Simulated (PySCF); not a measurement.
## Geometry relaxation of BSi₂H₅S₃O

- system: BSi₂H₅S₃O, SMILES OB1S[SiH2]S[SiH2]S1
- method: PBE0-D3(BJ)/def2-SVP geometry optimisation, gas phase (PySCF 2.14.0)

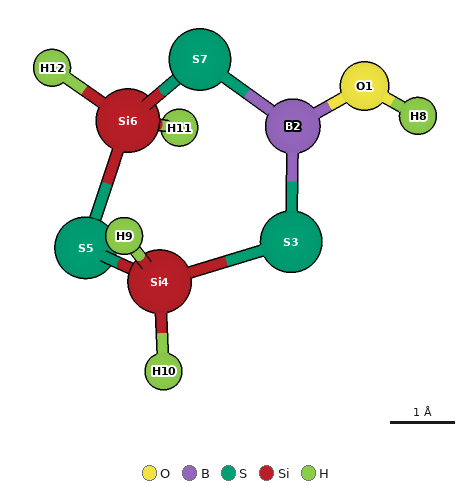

Fig. 1: The starting structure (ball-and-stick view, seen at a tilt; atoms are numbered from 1 in the order of the input). Bond lengths as drawn: B–O 1.30 Å, B–S 1.82 Å, H–O 0.98 Å, H–Si 1.41 to 1.47 Å and S–Si 2.15 to 2.18 Å.

Input:
```
{"job": {"xc": "PBE0", "basis": "def2-SVP", "d3": "d3bj", "grid": 2, "kind": "geom", "shake": 0.01}, "charge": 0, "multiplicity": 1}
O     -0.879940     2.771783     0.118568
B     -0.403492     1.565662     0.145705
S      1.185397     1.228756    -0.670244
Si     1.914402    -0.686316     0.035144
S      0.515352    -2.272222    -0.500511
Si    -1.434616    -1.435873    -0.089934
S     -1.375670     0.356895     1.091156
H     -0.401265     3.513009    -0.315284
H      2.011146    -0.616953     1.503481
H      3.073917    -0.921508    -0.727028
H     -2.056592    -1.164581    -1.365742
H     -2.110146    -2.366236     0.791691
```

The first line tells a small driver script what to run in PySCF; the rest is the geometry in Å.

Machine: 1 CPU thread, shared host.

Launch command:
```bash
OMP_NUM_THREADS=1 python <driver script> task.json out
```

The program's output:
```
step   0  E = -1875.46971353  max force = 0.062731
step   1  E = -1875.48195033  max force = 0.008992
step   2  E = -1875.48273945  max force = 0.002990
step   3  E = -1875.48311541  max force = 0.003125
step   4  E = -1875.48343142  max force = 0.002981
step   5  E = -1875.48374833  max force = 0.002608
step   6  E = -1875.48393935  max force = 0.001545
step   7  E = -1875.48406107  max force = 0.000926
step   8  E = -1875.48408930  max force = 0.000479
step   9  E = -1875.48409657  max force = 0.000337
optimisation converged
```

Trajectory as extended XYZ (Å, eV, eV/Å), 9 of the 10 frames kept, from step=0 to step=9:
```
12
Properties=species:S:1:pos:R:3:forces:R:3 step=0 energy=-51034.13034
O    -0.8799    2.7718    0.1186   -0.8631   3.2257  -0.3805
B    -0.4035    1.5657    0.1457    1.1229  -1.8724  -0.1327
S     1.1854    1.2288   -0.6702    0.5350  -0.0813  -0.3850
Si    1.9144   -0.6863    0.0351   -2.7549   0.2656   0.4435
S     0.5153   -2.2722   -0.5005    0.3960   0.0839   0.0071
Si   -1.4346   -1.4359   -0.0899    1.4179   0.6177   0.4688
S    -1.3757    0.3569    1.0912   -0.3510  -0.3565   0.4227
H    -0.4013    3.5130   -0.3153   -0.2445  -1.0267   0.4531
H     2.0112   -0.6169    1.5035    0.3258  -0.0414   0.2314
H     3.0739   -0.9215   -0.7270    1.5289  -0.3209  -0.6745
H    -2.0566   -1.1646   -1.3657   -0.5482   0.0200  -0.6898
H    -2.1101   -2.3662    0.7917   -0.5649  -0.5135   0.2358
12
Properties=species:S:1:pos:R:3:forces:R:3 step=1 energy=-51034.46332
O    -0.8880    2.8124    0.1513   -0.1814  -0.4624   0.2274
B    -0.3865    1.5560    0.1406   -0.1718   0.2236   0.0266
S     1.1354    1.2317   -0.8088   -0.0015  -0.1456  -0.0845
Si    1.7838   -0.6526    0.0139   -0.0086   0.0914   0.1632
S     0.5545   -2.3123   -0.5178   -0.1149   0.0498   0.0336
Si   -1.3596   -1.4250   -0.0619   -0.0471  -0.1512  -0.0228
S    -1.3027    0.3323    1.1660    0.0795   0.0221   0.0112
H    -0.3316    3.4361   -0.3142    0.2228   0.3319  -0.1762
H     1.9709   -0.5350    1.4858   -0.1029   0.0356  -0.0131
H     3.0757   -0.9043   -0.6392    0.3168  -0.0644  -0.1435
H    -2.0730   -1.1656   -1.3395    0.0226   0.0893  -0.0548
H    -2.1413   -2.4006    0.7408   -0.0134  -0.0201   0.0329
12
Properties=species:S:1:pos:R:3:forces:R:3 step=2 energy=-51034.48480
O    -0.8918    2.8008    0.1764    0.1537  -0.0588  -0.0888
B    -0.3856    1.5495    0.1243   -0.0954   0.0553   0.1034
S     1.1131    1.1960   -0.8617   -0.0628   0.0501  -0.0948
Si    1.7917   -0.6552    0.0087    0.0620   0.0197   0.0377
S     0.5553   -2.3240   -0.4946   -0.0213  -0.0103   0.0294
Si   -1.3588   -1.4296   -0.0615   -0.0261  -0.0536  -0.0297
S    -1.2754    0.3247    1.1701    0.0083  -0.0197   0.0414
H    -0.3496    3.4546   -0.2825   -0.0259  -0.0145   0.0287
H     1.9403   -0.4885    1.4788   -0.0408   0.0050  -0.0034
H     3.1079   -0.9197   -0.6286    0.0154  -0.0053  -0.0052
H    -2.0499   -1.1377   -1.3475    0.0258   0.0367  -0.0038
H    -2.1595   -2.3979    0.7352    0.0070  -0.0046  -0.0150
12
Properties=species:S:1:pos:R:3:forces:R:3 step=3 energy=-51034.49503
O    -0.8645    2.7909    0.1984    0.0602   0.1393  -0.0558
B    -0.3956    1.5292    0.1292    0.0102   0.0208   0.0427
S     1.0598    1.1676   -0.9194    0.0027  -0.0173  -0.0756
Si    1.7874   -0.6407    0.0023    0.0741  -0.0089  -0.0706
S     0.5616   -2.3333   -0.4601    0.0278  -0.0558   0.0419
Si   -1.3581   -1.4384   -0.0592    0.0276   0.0195  -0.0544
S    -1.2662    0.3038    1.1918   -0.0142   0.0610   0.0186
H    -0.3175    3.4407   -0.2663   -0.0997  -0.1607   0.0904
H     1.9066   -0.4224    1.4672    0.0108  -0.0159   0.0076
H     3.1182   -0.9067   -0.6229   -0.1224   0.0159   0.0634
H    -2.0141   -1.1075   -1.3554    0.0110   0.0023   0.0244
H    -2.1801   -2.4103    0.7113    0.0120  -0.0003  -0.0325
12
Properties=species:S:1:pos:R:3:forces:R:3 step=4 energy=-51034.50363
O    -0.8493    2.7814    0.2314    0.0161   0.1533  -0.0035
B    -0.4013    1.5164    0.1354    0.0088  -0.1070  -0.0033
S     0.9960    1.1219   -0.9854    0.0168   0.0334  -0.0190
Si    1.7803   -0.6328   -0.0041    0.0078  -0.0219  -0.0906
S     0.5731   -2.3564   -0.4012    0.0360  -0.0795   0.0500
Si   -1.3454   -1.4372   -0.0603    0.0556   0.0670  -0.0272
S    -1.2546    0.2937    1.2125   -0.0382   0.0289   0.0108
H    -0.3092    3.4263   -0.2432   -0.0366  -0.0723   0.0271
H     1.8888   -0.3574    1.4515    0.0435  -0.0178   0.0098
H     3.1127   -0.9045   -0.6212   -0.1073   0.0335   0.0536
H    -1.9517   -1.0714   -1.3704   -0.0027  -0.0067   0.0206
H    -2.2018   -2.4073    0.6721    0.0001  -0.0108  -0.0282
12
Properties=species:S:1:pos:R:3:forces:R:3 step=6 energy=-51034.51745
O    -0.8093    2.7827    0.2957   -0.0507  -0.0051   0.0639
B    -0.4395    1.4962    0.1523    0.0028  -0.0719  -0.0156
S     0.8676    1.0476   -1.0648    0.0350  -0.0033   0.0507
Si    1.7599   -0.6206   -0.0177   -0.0795   0.0121  -0.0236
S     0.5955   -2.4074   -0.2277   -0.0174   0.0092   0.0479
Si   -1.3196   -1.4349   -0.0608    0.0030   0.0121   0.0190
S    -1.3055    0.2910    1.2309    0.0003  -0.0192  -0.0541
H    -0.2572    3.3971   -0.1985    0.0480   0.0624  -0.0507
H     1.9311   -0.2512    1.4117    0.0211  -0.0017   0.0045
H     3.0672   -0.8844   -0.6678    0.0494   0.0158  -0.0369
H    -1.8028   -1.0383   -1.4099   -0.0070   0.0030  -0.0078
H    -2.2498   -2.4048    0.5736   -0.0050  -0.0136   0.0026
12
Properties=species:S:1:pos:R:3:forces:R:3 step=7 energy=-51034.52076
O    -0.8026    2.7903    0.3077   -0.0142  -0.0476   0.0150
B    -0.4518    1.4978    0.1527    0.0032   0.0120   0.0032
S     0.8603    1.0468   -1.0584   -0.0026  -0.0170   0.0205
Si    1.7587   -0.6198   -0.0185   -0.0172   0.0181   0.0127
S     0.5948   -2.4136   -0.1710   -0.0179   0.0358   0.0246
Si   -1.3226   -1.4393   -0.0614   -0.0193  -0.0187  -0.0004
S    -1.3445    0.2978    1.2119    0.0095  -0.0144  -0.0246
H    -0.2393    3.3992   -0.1827    0.0203   0.0313  -0.0154
H     1.9736   -0.2394    1.4030   -0.0050  -0.0020  -0.0008
H     3.0521   -0.8789   -0.6987    0.0405  -0.0046  -0.0330
H    -1.7771   -1.0587   -1.4251    0.0004   0.0075  -0.0084
H    -2.2640   -2.4093    0.5576    0.0025  -0.0004   0.0066
12
Properties=species:S:1:pos:R:3:forces:R:3 step=8 energy=-51034.52153
O    -0.7954    2.7903    0.3191    0.0135  -0.0246  -0.0099
B    -0.4591    1.4951    0.1537   -0.0065   0.0220   0.0069
S     0.8441    1.0364   -1.0646   -0.0026  -0.0012   0.0030
Si    1.7582   -0.6164   -0.0195    0.0184   0.0063   0.0084
S     0.5950   -2.4145   -0.1262   -0.0094   0.0238   0.0057
Si   -1.3243   -1.4418   -0.0629   -0.0172  -0.0192  -0.0091
S    -1.3653    0.2988    1.2032    0.0014  -0.0026  -0.0044
H    -0.2260    3.3975   -0.1679   -0.0029   0.0011   0.0047
H     1.9943   -0.2193    1.3943   -0.0044  -0.0018  -0.0005
H     3.0440   -0.8768   -0.7181    0.0050  -0.0052  -0.0098
H    -1.7527   -1.0651   -1.4365    0.0004   0.0001   0.0002
H    -2.2752   -2.4113    0.5426    0.0043   0.0012   0.0046
12
Properties=species:S:1:pos:R:3:forces:R:3 step=9 energy=-51034.52173
O    -0.7951    2.7915    0.3188    0.0062  -0.0083  -0.0064
B    -0.4604    1.4964    0.1522   -0.0020   0.0114   0.0082
S     0.8491    1.0405   -1.0600   -0.0066  -0.0024  -0.0080
Si    1.7617   -0.6145   -0.0185    0.0173   0.0002   0.0007
S     0.5935   -2.4097   -0.1196   -0.0015   0.0046  -0.0009
Si   -1.3292   -1.4444   -0.0643    0.0010  -0.0067  -0.0090
S    -1.3746    0.3003    1.1949   -0.0014   0.0074   0.0038
H    -0.2219    3.3996   -0.1626   -0.0040  -0.0042   0.0050
H     2.0045   -0.2192    1.3946   -0.0021  -0.0002   0.0004
H     3.0440   -0.8780   -0.7245   -0.0092  -0.0027   0.0043
H    -1.7573   -1.0755   -1.4402   -0.0002   0.0001   0.0011
H    -2.2767   -2.4139    0.5462    0.0023   0.0009   0.0007
```

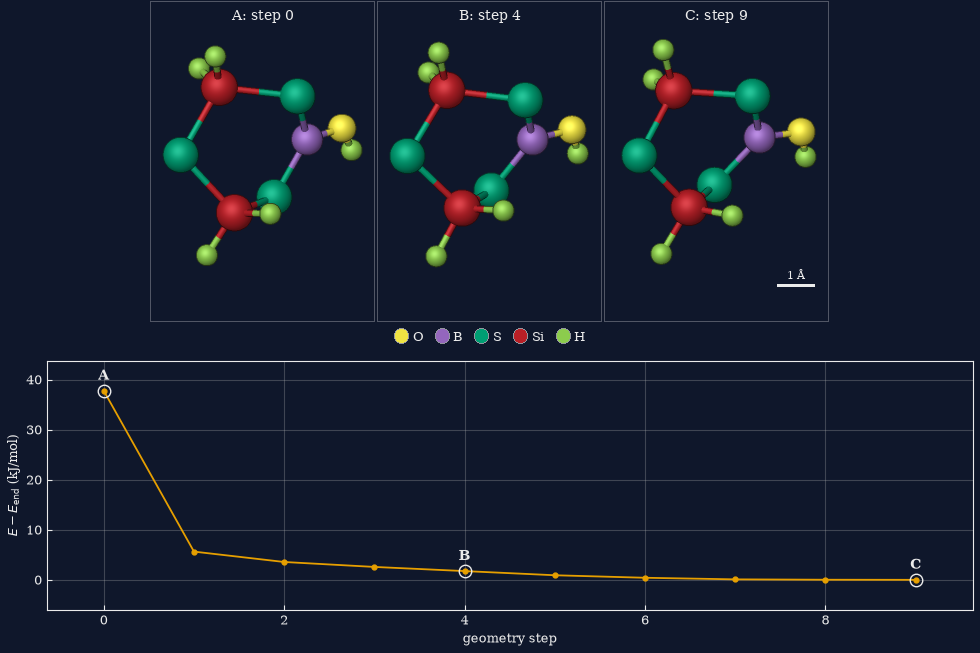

Fig. 2: Frames of the relaxation (ball-and-stick view, seen at a tilt) above the curves, on which the letters mark them (steps are counted from 0).

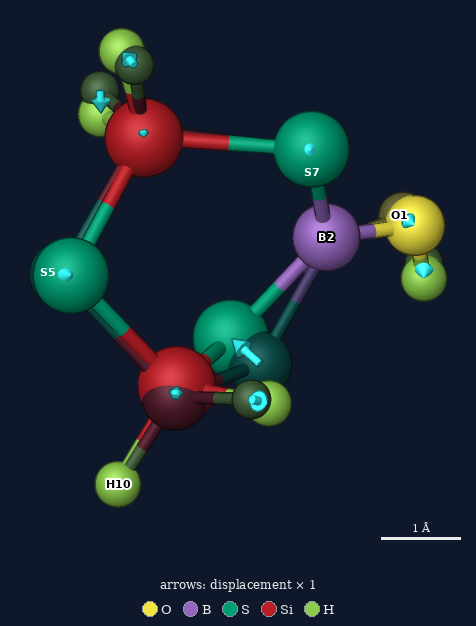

Fig. 3: Start (faint) and end (solid) with the displacements as teal arrows, at true length (ball-and-stick view, seen at a tilt). The two geometries are laid on each other by the best rigid fit. The energy falls by 37.8 kJ/mol in 9 geometry steps. The largest force component goes from 3.2 to 0.017 eV/Å. S3 moves most after the best rigid fit: 0.55 Å. By element the largest moves are S 0.55 Å, H 0.40 Å, O 0.23 Å, Si 0.18 Å, B 0.08 Å. Among the contacts that change: Si4–H10 1.407 → 1.487 Å, O1–B2 1.297 → 1.348 Å, Si6–H11 1.445 → 1.487 Å, Si4–S5 2.182 → 2.144 Å. Among the angles that change: B2–O1–H8 122.1° → 113.4°, H9–Si4–H10 119.6° → 110.9°, B2–S3–Si4 108.2° → 100.0°. (Atoms are counted from 1 in the order of the input.)

Summary:

- outcome: converged
- total energy: −1875.484097 hartree
- dipole moment: 1.64 D
- point group: C1
- wall time: 2.7 min
- peak memory: 0.74 GiB

Hardware used: one thread of Intel Xeon Platinum 8259CL. The machine was shared with other jobs.
